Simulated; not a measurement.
Geometry relaxation, with input and output: V$_{3}$MoSe$_{8}$ (part 1 of 2)

V$_{3}$MoSe$_{8}$ (12 atoms in the cell), computed with DFT PBE, scalar-relativistic, plane waves, PAW, spin-polarised.

The structure was made by a generator, so it may or may not be a known phase. Figures and captions count atoms from 1; the log counts them from 0 in places.

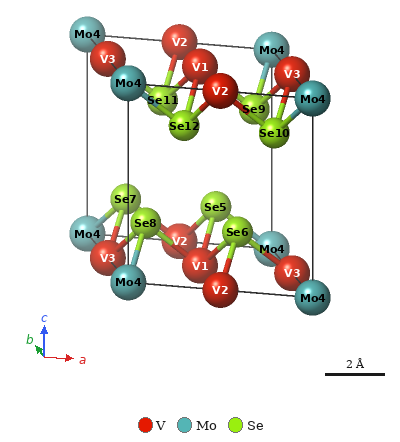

The structure as given in the input (ball-and-stick view of the cell of the calculation, seen slightly off an axis; atoms are numbered from 1 in the order of the input). An atom can appear more than once, as a periodic image.

**Key numbers**

| quantity | value |
| --- | --- |
| outcome | converged |
| space group (tolerance 0.01 Å) | P-3m1 (164) |
| electrons treated | 181 |
| free energy | −57453.5105 eV |
| Fermi energy | 9.337 eV |
| gap on the k-point mesh | none (metallic) |
| net moment of the cell | 1.21 μB |
| integrated absolute moment | 1.64 μB |
| pressure | 0.01 GPa |
| final volume | 272.61 Å³ |
| largest force (length of the vector) at the end | 0.001 eV/Å |
| final cell | a = 6.662 Å, b = 6.662 Å, c = 7.092 Å, α = 90.00°, β = 90.00°, γ = 120.00° |
| hardware | 4 threads of Arm Neoverse N1, 24 GiB of memory available, shared host |
| wall time | 3.5 min (CPU time 14 min) |
| peak memory | 1.9 GiB |

**Input file**
```yaml
crystal:
  lattice:
    - [6.6621928, 0.0, 0.0]
    - [-3.3310964, 5.7696282, 0.0]
    - [0.0, 0.0, 7.092066]
  atoms:
    - { symbol: V, position: [0.5, 0.5, 0.0], spin: 0.77 }
    - { symbol: V, position: [0.5, 0.0, 0.0], spin: 0.77 }
    - { symbol: V, position: [0.0, 0.5, 0.0], spin: 0.77 }
    - { symbol: Mo, position: [0.0, 0.0, 0.0], spin: 0.17 }
    - { symbol: Se, position: [0.659428, 0.829714, 0.227821] }
    - { symbol: Se, position: [0.6666667, 0.3333333, 0.222712] }
    - { symbol: Se, position: [0.170286, 0.829714, 0.227821] }
    - { symbol: Se, position: [0.170286, 0.340572, 0.227821] }
    - { symbol: Se, position: [0.829714, 0.659428, 0.772179] }
    - { symbol: Se, position: [0.829714, 0.170286, 0.772179] }
    - { symbol: Se, position: [0.3333333, 0.6666667, 0.777288] }
    - { symbol: Se, position: [0.340572, 0.170286, 0.772179] }
basis:
  ecutwfc: 420
kpoints:
  mp_grid: { grid: [6, 6, 6] }
hamiltonian:
  xc: pbe
scf:
  occupations: { method: gaussian, width: 0.1 }
output:
  forces: true
  stress: true
  eigenvalues: true
  populations: true
  write_density: true
  write_potential: true
  elf: true
  volumetric_format: npy
magnetization:
  spin_polarized: true
relax:
  adjacent_minimum: "off"
  f_tol: 0.01
  max_steps: 80
  cell: { stress_tol: 0.05 }
```

Launch command:
```bash
dft run input.yaml --threads 4 --pin off --max-ram 8192MiB --backend cpu --events-out ev --progress --plain --runs-dir out
```

**Output**
```
Engine: dft, aarch64-unknown-linux-gnu
Pseudopotentials: kind: paw
Pseudopotential: V, paw, valence charge 13, recommended cutoff 420 eV (normal), V.paw
Pseudopotential: Mo, paw, valence charge 14, recommended cutoff 420 eV (normal), Mo.paw
Pseudopotential: Se, paw, valence charge 16, recommended cutoff 420 eV (normal), Se.paw
Functional definition: PBE
  parameter kappa = 0.804
  parameter beta = 0.06672455060314922
  exchange = pbe_x(kappa = kappa, mu = beta*pi^2/3)
  correlation = pbe_c(beta = beta)
Crystal: 12 atoms, lattice volume = 272.607 Å³
Basis set: ecut = 420 eV, 5303 PW (Γ), exchange–correlation on 90×90×96 points (8 copies of the dense FFT grid, shifted against one another)
Bands: 111, of which v1, the nominal top of the filled ones, is band 91 counted from 1 (90 counted from 0)
Symmetry: 12 space group operations
Space group: P-3m1 (ITA 164), of the structure as read, at distance tolerance 6.5e-5 Å
Magnetic group: BNS 164.85 (UNI 1315), of the structure as read, at distance tolerance 6.5e-5 Å
k-points: 34 of 216
Non-local potential: V, projectors of the file, l = 0: 3, l = 1: 2, l = 2: 3, l = 3: 1
Non-local potential: Mo, projectors of the file, l = 0: 3, l = 1: 2, l = 2: 2, l = 3: 1
Non-local potential: Se, projectors of the file, l = 0: 2, l = 1: 2, l = 2: 3, l = 3: 1
PAW form: soft (Blöchl's): semilocal exchange-correlation on the pseudo side does not see the compensation charge
PAW one-centre angular grid: V, 590 points (default); XC on 64 Gauss nodes
PAW one-centre angular grid: Mo, 590 points (default); XC on 64 Gauss nodes
PAW one-centre angular grid: Se, 590 points (default); XC on 64 Gauss nodes
Initial density: superposition of atomic densities (chi_scale 0.1, normalization cell, long waves kept (reshape's long-wave potential 0.13 eV rms))
Starting moments: Σ|m| = 2.48 μB on 4 of 12 sites
Initial wavefunctions: pseudopotential atomic-orbital guess
Functional: x = pbe(κ = 0.804, μ = 0.2195149727645171), c = pbe(β = 0.06672455060314922)
SCF iter   1: F=—  HF=-57456.004193 eV  |F-HF|=—  |Δ(HF+E_count)|=         —  Δρ=3.32e-2 (↑3.27e-2 ↓3.32e-2)  dr2=3.80e1  dr2_m=3.18e-2  M=1.885 μB ∫|m|=2.530 μB  β_m=0.30  ethr=3.10e-3  ⟨swp⟩=6.0  Hψ=26328  notcnv=0  defer=67
Mixer restart at iter 1: flushing history
preconditioner: auto → Kerker (q_TF=auto, 2.548 Å⁻¹)  [metal: Δε(μ)=0.009 eV  Ē_g=7.850 eV  σ=0.100 eV  W_gap=0.05  n_scr=70 (ndim 8)  ℏωp=18.7 eV  f_vac=0.146  D(μ)=6.71/eV (n_scr^D=52)]
spin=Collinear: Kerker preconditioning applied to the charge; magnetization (m = ρ↑ − ρ↓) channel mixes plain (no charge-response kernel on spin).
SCF iter   2: F=—  HF=-57456.812906 eV  |F-HF|=—  |Δ(HF+E_count)|=   8.09e-1  Δρ=2.43e-2 (↑2.31e-2 ↓2.43e-2)  dr2=2.41e1  dr2_m=2.06e-2  M=1.799 μB ∫|m|=2.486 μB  β_m=0.65  ethr=3.10e-3  ⟨swp⟩=2.1  Hψ=9782  notcnv=0  defer=831
SCF iter   3: F=—  HF=-57453.344773 eV  |F-HF|=—  |Δ(HF+E_count)|=    3.47e0  Δρ=8.09e-3 (↑7.96e-3 ↓8.09e-3)  dr2=3.42e0  dr2_m=4.41e-3  M=1.610 μB ∫|m|=2.353 μB  β_m=0.78  ethr=3.10e-3  ⟨swp⟩=3.3  Hψ=14787  notcnv=0  defer=830
SCF iter   4: F=—  HF=-57453.462419 eV  |F-HF|=—  |Δ(HF+E_count)|=   1.18e-1  Δρ=9.81e-3 (↑9.81e-3 ↓8.06e-3)  dr2=1.45e0  dr2_m=2.66e-3  M=1.614 μB ∫|m|=2.267 μB  β_m=0.77  ethr=1.89e-3  ⟨swp⟩=2.4  Hψ=11974  notcnv=0  defer=763
SCF iter   5: F=—  HF=-57453.508272 eV  |F-HF|=—  |Δ(HF+E_count)|=   4.59e-2  Δρ=3.24e-3 (↑3.16e-3 ↓3.24e-3)  dr2=3.96e-1  dr2_m=1.40e-4  M=1.597 μB ∫|m|=2.237 μB  β_m=0.89  ethr=7.99e-4  ⟨swp⟩=2.9  Hψ=11602  notcnv=0  defer=763
SCF iter   6: F=—  HF=-57453.502154 eV  |F-HF|=—  |Δ(HF+E_count)|=   6.12e-3  Δρ=1.99e-3 (↑1.82e-3 ↓1.99e-3)  dr2=1.24e-1  dr2_m=7.83e-5  M=1.542 μB ∫|m|=2.160 μB  β_m=0.94  ethr=2.19e-4  ⟨swp⟩=2.0  Hψ=14651  notcnv=0  defer=763
SCF iter   7: F=—  HF=-57453.506906 eV  |F-HF|=—  |Δ(HF+E_count)|=         —  Δρ=1.27e-3 (↑1.16e-3 ↓1.27e-3)  dr2=1.25e-2  dr2_m=2.66e-3  M=1.445 μB ∫|m|=2.001 μB  β_m=0.94  ethr=6.85e-5  ⟨swp⟩=2.0  Hψ=9935  notcnv=0  defer=763
Mixer restart at iter 7: flushing history
SCF iter   8: F=—  HF=-57453.509230 eV  |F-HF|=—  |Δ(HF+E_count)|=   2.32e-3  Δρ=8.06e-4 (↑8.06e-4 ↓7.27e-4)  dr2=6.09e-3  dr2_m=1.09e-3  M=1.401 μB ∫|m|=1.933 μB  β_m=0.91  ethr=6.93e-6  ⟨swp⟩=2.0  Hψ=13453  notcnv=0  defer=763
SCF iter   9: F=—  HF=-57453.509030 eV  |F-HF|=—  |Δ(HF+E_count)|=   2.00e-4  Δρ=6.19e-4 (↑5.71e-4 ↓6.19e-4)  dr2=3.89e-3  dr2_m=7.02e-4  M=1.373 μB ∫|m|=1.890 μB  β_m=0.95  ethr=3.37e-6  ⟨swp⟩=2.0  Hψ=13380  notcnv=0  defer=763
SCF iter  10: F=—  HF=-57453.509949 eV  |F-HF|=—  |Δ(HF+E_count)|=   9.19e-4  Δρ=5.14e-4 (↑5.14e-4 ↓3.52e-4)  dr2=1.52e-3  dr2_m=3.67e-4  M=1.329 μB ∫|m|=1.820 μB  β_m=0.98  ethr=2.15e-6  ⟨swp⟩=2.0  Hψ=11432  notcnv=0  defer=760
SCF iter  11: F=—  HF=-57453.510285 eV  |F-HF|=—  |Δ(HF+E_count)|=   3.36e-4  Δρ=2.97e-4 (↑1.86e-4 ↓2.97e-4)  dr2=8.62e-4  dr2_m=1.52e-5  M=1.279 μB ∫|m|=1.746 μB  β_m=0.84  ethr=8.38e-7  ⟨swp⟩=2.0  Hψ=12219  notcnv=0  defer=760
SCF iter  12: F=—  HF=-57453.510410 eV  |F-HF|=—  |Δ(HF+E_count)|=   1.25e-4  Δρ=1.10e-4 (↑1.08e-4 ↓1.10e-4)  dr2=1.01e-4  dr2_m=1.87e-5  M=1.258 μB ∫|m|=1.715 μB  β_m=0.92  ethr=4.76e-7  ⟨swp⟩=2.0  Hψ=10746  notcnv=0  defer=760
SCF iter  13: F=—  HF=-57453.510443 eV  |F-HF|=—  |Δ(HF+E_count)|=   3.37e-5  Δρ=8.09e-5 (↑5.61e-5 ↓8.09e-5)  dr2=2.18e-5  dr2_m=9.64e-6  M=1.242 μB ∫|m|=1.691 μB  β_m=0.96  ethr=5.59e-8  ⟨swp⟩=2.0  Hψ=13549  notcnv=0  defer=760
SCF iter  14: F=—  HF=-57453.510451 eV  |F-HF|=—  |Δ(HF+E_count)|=   7.17e-6  Δρ=5.87e-5 (↑5.87e-5 ↓2.40e-5)  dr2=1.98e-5  dr2_m=3.01e-6  M=1.229 μB ∫|m|=1.673 μB  β_m=0.98  ethr=1.21e-8  ⟨swp⟩=2.0  Hψ=10656  notcnv=0  defer=760
SCF iter  15: F=—  HF=-57453.510462 eV  |F-HF|=—  |Δ(HF+E_count)|=   1.15e-5  Δρ=4.24e-5 (↑4.24e-5 ↓2.89e-5)  dr2=6.95e-6  dr2_m=2.74e-6  M=1.226 μB ∫|m|=1.669 μB  β_m=0.85  ethr=1.09e-8  ⟨swp⟩=2.0  Hψ=13454  notcnv=0  defer=760
SCF iter  16: F=—  HF=-57453.510461 eV  |F-HF|=—  |Δ(HF+E_count)|=   7.66e-7  Δρ=2.72e-5 (↑1.83e-5 ↓2.72e-5)  dr2=2.17e-6  dr2_m=1.20e-6  M=1.223 μB ∫|m|=1.664 μB  β_m=0.92  ethr=3.84e-9  ⟨swp⟩=2.0  Hψ=13480  notcnv=0  defer=760
SCF iter  17: F=—  HF=-57453.510461 eV  |F-HF|=—  |Δ(HF+E_count)|=   2.53e-7  Δρ=1.01e-5 (↑6.45e-6 ↓1.01e-5)  dr2=8.62e-7  dr2_m=4.89e-8  M=1.215 μB ∫|m|=1.653 μB  β_m=0.96  ethr=1.20e-9  ⟨swp⟩=2.1  Hψ=13773  notcnv=0  defer=760
SCF iter  18: F=—  HF=-57453.510462 eV  |F-HF|=—  |Δ(HF+E_count)|=   3.41e-7  Δρ=5.31e-6 (↑5.31e-6 ↓3.26e-6)  dr2=1.44e-7  dr2_m=3.56e-8  M=1.214 μB ∫|m|=1.652 μB  β_m=0.80  ethr=4.76e-10  ⟨swp⟩=2.0  Hψ=13467  notcnv=0  defer=760
SCF iter  19: F=—  HF=-57453.510462 eV  |F-HF|=—  |Δ(HF+E_count)|=   6.45e-8  Δρ=4.64e-6 (↑4.64e-6 ↓1.10e-6)  dr2=9.55e-8  dr2_m=1.34e-8  M=1.213 μB ∫|m|=1.651 μB  β_m=0.90  ethr=7.97e-11  ⟨swp⟩=2.0  Hψ=13460  notcnv=0  defer=760
SCF iter  20: F=—  HF=-57453.510462 eV  |F-HF|=—  |Δ(HF+E_count)|=   2.79e-8  Δρ=3.57e-6 (↑1.76e-6 ↓3.57e-6)  dr2=6.78e-8  dr2_m=1.35e-8  M=1.211 μB ∫|m|=1.648 μB  β_m=0.91  ethr=5.28e-11  ⟨swp⟩=2.3  Hψ=13811  notcnv=0  defer=760
SCF iter  21: F=—  HF=-57453.510462 eV  |F-HF|=—  |Δ(HF+E_count)|=   1.08e-8  Δρ=7.82e-7 (↑7.82e-7 ↓7.31e-7)  dr2=1.07e-8  dr2_m=6.35e-12  M=1.212 μB ∫|m|=1.650 μB  β_m=0.96  ethr=3.75e-11  ⟨swp⟩=2.0  Hψ=13749  notcnv=0  defer=760
SCF iter  22: F=-57453.510462 eV  HF=-57453.510462 eV  |F-HF|=1.90e-8  |Δ(HF+E_count)|=   1.64e-9  Δρ=9.79e-7 (↑9.79e-7 ↓9.58e-7)  dr2=2.02e-8  dr2_m=1.31e-11  M=1.212 μB ∫|m|=1.650 μB  ethr=5.91e-12  ⟨swp⟩=13.8  Hψ=45853  notcnv=0
SCF 1 converged in 22 iterations: F = -57453.510462 eV  dr2 = 2.02e-8
  greatest PAW one-centre occupation: 1.000 electrons in one spin orbital (limit 2), on the Se atom at site 11 (counted from 0), in its partial waves of l = 2
relax step   1: F+E_penalty+E_count = -57453.51046178 eV  Δ(F+E_penalty+E_count) = +0.000e0 eV  max|allowed force component| = 1.262e-3 eV/Å  Δτ_max = 0.0000 Å  P = +0.005 GPa  Ω = 272.607 Å³  (22 SCF iters, dr2 threshold 1.00e-7 eV, accepted)
Initial density: handed on by an earlier stage of this run
Starting moments: Σ|m| = 2.48 μB on 4 of 12 sites; this step starts from the density that it was given
Initial wavefunctions: pseudopotential atomic-orbital guess (no wavefunctions were taken with the density)
iter 1 solved again at ethr=9.53e-8 eV; its pass at ethr=3.10e-3 eV (dr2=1.72e-4 eV) is discarded
SCF iter   1: F=—  HF=-57453.510481 eV  |F-HF|=—  |Δ(HF+E_count)|=         —  Δρ=4.07e-7 (↑4.07e-7 ↓3.85e-7)  dr2=1.97e-9  dr2_m=2.52e-12  M=1.212 μB ∫|m|=1.650 μB  β_m=0.65  ethr=9.53e-8  ⟨swp⟩=4.0  Hψ=45478  notcnv=0
eigensolver tolerance schedule: the retry pair's looser diagonalisation over-reported the residual by 87521.59 of it (diagonalisation noise at an unbounded share of the residual, at the tolerance the schedule requests for it); recorded, not acted on — ethr = c·dr2/N_el stays at c = 1.0e-1
preconditioner: auto → none  [metal: Δε(μ)=0.001 eV  Ē_g=7.671 eV  σ=0.100 eV  W_gap=0.00  n_scr=52 (ndim 8)  ℏωp=18.7 eV  f_vac=0.172  D(μ)=7.83/eV (n_scr^D=58)]
SCF iter   2: F=—  HF=-57453.510462 eV  |F-HF|=—  |Δ(HF+E_count)|=   1.89e-5  Δρ=5.57e-7 (↑5.57e-7 ↓3.83e-7)  dr2=6.58e-9  dr2_m=4.07e-11  M=1.212 μB ∫|m|=1.650 μB  β_m=0.30  ethr=1.09e-12  ⟨swp⟩=4.0  Hψ=21981  notcnv=0
SCF iter   3: F=—  HF=-57453.510462 eV  |F-HF|=—  |Δ(HF+E_count)|=   1.72e-9  Δρ=2.32e-7 (↑2.32e-7 ↓1.41e-7)  dr2=1.06e-9  dr2_m=2.99e-11  M=1.212 μB ∫|m|=1.650 μB  β_m=0.65  ethr=1.09e-12  ⟨swp⟩=2.0  Hψ=12795  notcnv=0
SCF iter   4: F=—  HF=-57453.510462 eV  |F-HF|=—  |Δ(HF+E_count)|=  4.37e-11  Δρ=1.54e-7 (↑1.13e-7 ↓1.54e-7)  dr2=7.15e-10  dr2_m=1.22e-11  M=1.212 μB ∫|m|=1.650 μB  β_m=0.64  ethr=1.00e-12  ⟨swp⟩=2.1  Hψ=9415  notcnv=0
SCF iter   5: F=—  HF=-57453.510462 eV  |F-HF|=—  |Δ(HF+E_count)|=  1.09e-10  Δρ=8.52e-8 (↑4.25e-8 ↓8.52e-8)  dr2=6.75e-11  dr2_m=4.01e-12  M=1.212 μB ∫|m|=1.650 μB  β_m=0.65  ethr=1.00e-12  ⟨swp⟩=2.0  Hψ=9137  notcnv=0
SCF iter   6: F=—  HF=-57453.510462 eV  |F-HF|=—  |Δ(HF+E_count)|=  6.55e-11  Δρ=7.40e-8 (↑7.40e-8 ↓6.82e-8)  dr2=1.57e-11  dr2_m=1.09e-11  M=1.212 μB ∫|m|=1.650 μB  β_m=0.61  ethr=1.00e-12  ⟨swp⟩=1.0  Hψ=7548  notcnv=0
SCF iter   7: F=-57453.510462 eV  HF=-57453.510462 eV  |F-HF|=3.64e-11  |Δ(HF+E_count)|=  7.28e-12  Δρ=5.63e-8 (↑5.63e-8 ↓4.57e-8)  dr2=6.38e-11  dr2_m=1.26e-12  M=1.212 μB ∫|m|=1.650 μB  ethr=1.00e-12  ⟨swp⟩=4.7  Hψ=31308  notcnv=0
SCF 2 converged in 7 iterations: F = -57453.510462 eV  dr2 = 6.38e-11
relax step   2: F+E_penalty+E_count = -57453.51046180 eV  Δ(F+E_penalty+E_count) = -1.776e-8 eV  max|allowed force component| = 1.276e-3 eV/Å  Δτ_max = 0.0000 Å  P = +0.005 GPa  Ω = 272.607 Å³  stress off target by 1.40e-2 GPa  SCF on the basis re-selected at this cell (its energy is not comparable with the rows above)  (7 SCF iters)
```

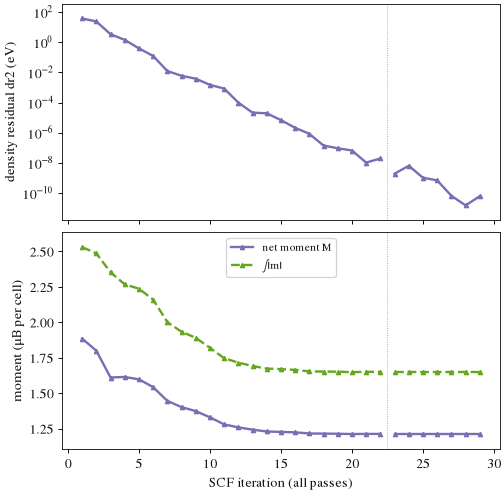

Convergence of the self-consistent field: density residual dr2 and magnetic moment against the SCF iteration. The dotted lines part the SCF passes of the relaxation: geometry steps, rejected trials and re-solves on a re-selected basis. The passes take 22 and 7 iterations. The net moment goes from 1.9 to 1.2 μB per cell.

```
basis re-selected at this cell: Δ(F+E_penalty+E_count) = -1.776e-8 eV, ΔP = +0.000 GPa vs the last step (what re-selecting the basis moved, of the pressure what is left beyond the Pulay correction that the steps carried, after the strain that the cell walked since its last selection, with what the two solves' SCF thresholds leave and, on support functions, any second-order correction that the steps lacked; it is no measure of the basis error at this ecutwfc). This SCF's stress stands 1.40e-2 GPa from its target on what of the cell is left free (relax.cell.stress_tol is 5.00e-2 GPa) and its largest allowed force component is 1.28e-3 eV/Å (relax.f_tol is 1.00e-2 eV/Å): within both
an SCF from ferrimagnetic starting moments (-0.77, 0.77, 0.77, 0.17, 0.00, 0.00, 0.00, 0.00, 0.00, 0.00, 0.00, 0.00 Bohr magnetons, atom by atom) was not made, so that it is not known whether that order lies lower: the deck asks for what bars it, or types moments that do (magnetization.spin_polarized, in the input reference, names some of the keys), or the run goes by scf.lower_state_search: light, the default, which as a rule tries one only behind a close that has lost an order of both signs, or on which an open d or half-filled 4f shell of a PAW file has lost a moment that was set nearer to Hund's than to what is left; or, under a Hubbard U, one that names an f shell that the input leaves bare beside given moments, or a larger moment for a shell of low spin that is given one. standard, with a start from the atoms, tries one behind each close (in a relaxation, ahead of its steps or at their end). To set out from that order, type those moments (crystal.atoms[].spin; where shells were raised to Hund's moment, beside crystal.symmetry.detect: false) under scf.lower_state_search: light. The bands of the close that named these starting moments, or of the one ahead of a search that led to it (under cold or Methfessel-Paxton smearing those of the Gaussian ahead of it) read a cost of +17.17 meV for the turn to them, carried on from a small turn (+17.17 by the pairs of d shells alone)
SCF converged after 7 iterations
Magnetization: 1.2125 μB (91.1062 up, 89.8938 down)
Absolute magnetization: 1.6430 μB (∫|ρ↑−ρ↓|, with the PAW one-centre terms)
Spin contamination: 0.0436 ħ² per cell (⟨S²⟩ above its minimum at these occupations)
Per-site moments (μB) at R_I (Å): [(0.37112319436636554, 1.0265796085488963), (0.3711231943663646, 1.026579608548896), (0.3711231943663651, 1.0265796085488959), (0.05814392646961143, 1.0493791062238111), (-0.016726486389254253, 1.029657604483007), (-0.018595665850709896, 1.0265796085488959), (-0.01672648638925433, 1.0296576044830066), (-0.01672648638925403, 1.0296576044830068), (-0.0167264863892541, 1.029657604483007), (-0.01672648638925425, 1.0296576044830068), (-0.018595665850709917, 1.026579608548896), (-0.016726486389254627, 1.029657604483007)]
Free energy (F): -57453.510462 eV
Harris-Foulkes:  -57453.510462 eV  (|F-HF|=3.64e-11)
Internal energy: -57453.471326 eV  (E = F + TS)
E sigma→0 (E₀):  -57453.490894 eV
Entropy (-TS):   -0.039135 eV (-3.261 meV/atom)
Fermi energy:    9.337312 eV
--- Per-component energies (eV) ---
  E_band       = -3909.325811
  E_kinetic    = 2394.683517
  E_local      = -28872.221086  (includes V_loc(G=0)·N_el)
  E_nonlocal   = -4757.835873
  E_hartree    = 13911.484476
  E_xc         = -1408.368268
  E_vxc        = -1510.323865  (∫ρ·V_xc dr)
  E_paw        = -21830.350303  (= ΣΔE_a)
  E_vpaw       = 1013.406181  (= ΣTr[D̂ρ^β])
  E_aug_tail   = -0.003846  (compensation charges beyond the density's cutoff)
  E_ewald      = -16890.859944
  E_smearing   = -0.039135  (= −TS)
  E_closure    = -0.000000  (closes the sum)
  Σ components = -57453.510462   (vs F -57453.510462, Δ=0.00e0)
```
